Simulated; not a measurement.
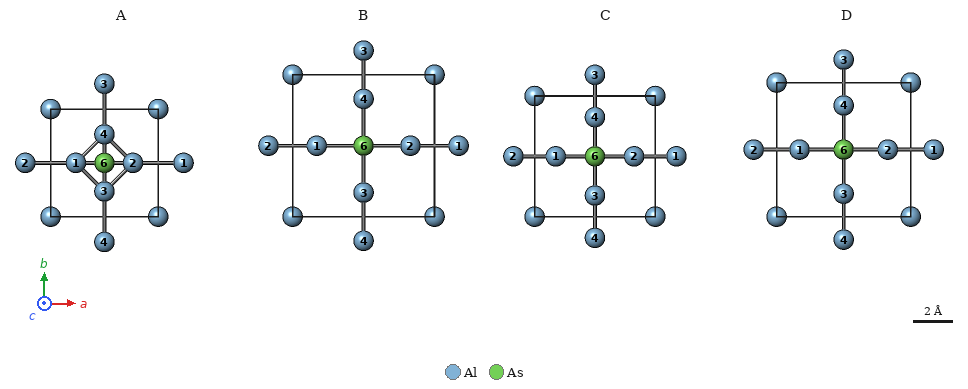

4 geometries from one relaxation of crystalline Al5As (a generated structure, set up in P4/mmm) (coarse preliminary run), in shuffled order. The picture is a ball-and-stick view of the cell of the calculation, seen along the c axis.

Level of theory: DFT PBE, scalar-relativistic, plane waves, PAW. Settings: plane-wave cutoff 420 eV; k-point mesh 4 × 4 × 4; occupations gaussian; smearing width 0.1 eV; no spin polarisation; cell and atoms relaxed; force threshold 0.04 eV/Å; at most 70 steps.

Put them in the order of the run, from the start to the converged end.

A, C, D, B. They are steps 0, 3, 6, 13, at +58.123 eV per cell of the calculation, +6.353 eV per cell of the calculation, +1.760 eV per cell of the calculation relative to the last. The largest moves relative to the cell, 0.48 Å, are those of Al atoms. As stays in place. Cell: a = b 5.606 → 7.392 Å (+31.9 %), c 3.818 → 2.816 Å (−26.2 %). Volume +28.3 %. Some distances before and after: Al–Al 2.101 → 3.450 Å, As–As 3.818 → 2.816 Å, Al–As 1.486 → 2.440 Å, Al–Al 2.634 → 2.513 Å. Near contacts open, among them: Al–Al (2.10 → 3.45 Å). The space group stays P4/mmm (No. 123). After 11 accepted moves (13 points after the start) the energy has fallen by 58.123 eV per cell of the calculation. The largest force component goes from 58 to 0.0087 eV/Å. Pressure: 145.23 GPa at the start and 0.22 GPa at the end. At 2 points the geometry stayed and the basis and grid were re-selected for the new cell (energy shift of 0.313 eV per cell of the calculation at most each time).

Limits of the set-up: the k-point mesh may be coarse for a cell with partly filled bands.

Time and hardware: the PBE cell relaxation behind this (6 atoms in its input) took 58 s (wall time) on one thread of Arm Neoverse V1, with a peak memory of 0.38 GiB. The command was `dft run input.yaml --threads 1 --pin off --max-ram 2560MiB --backend cpu --events-out ev --progress --plain --runs-dir out`. The host was shared, so the time is rough. The program was a development build.
